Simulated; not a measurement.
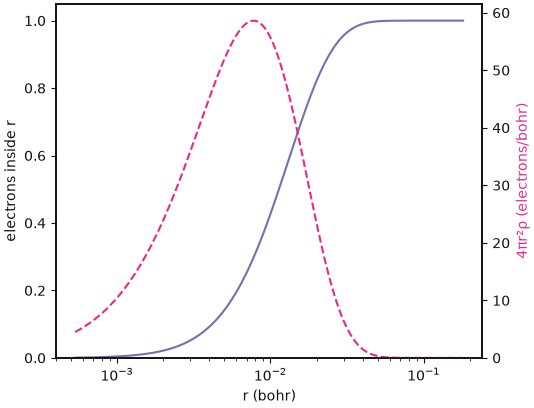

System: Pu⁹³⁺ (Z = 94, 1 electron), configuration 1s1. All numbers are computed, not measured: Dirac Kohn-Sham, PBE, spin-unpolarised, spherical densities, finite nucleus (the in-house radial solver).

```
Z 94
configuration 1s1 2s0 2p0
relativity Dirac
functional pbe,pbe
spin unpolarised
j_filling energy
nucleus finite rms 5.8948 fm
c 137.035999084
```

The plot shows the number of electrons inside radius r (solid) and the radial density 4πr²ρ (dashed).

**What does the plot show?**

The count levels off at 1 electrons. Half of them lie within 0.0114 bohr, 90 % within 0.0243 bohr and 99 % within 0.0399 bohr. The radial density has a single maximum, so no shell boundary shows.

The run behind this took 0.04 s of wall time on one thread (processor not recorded).
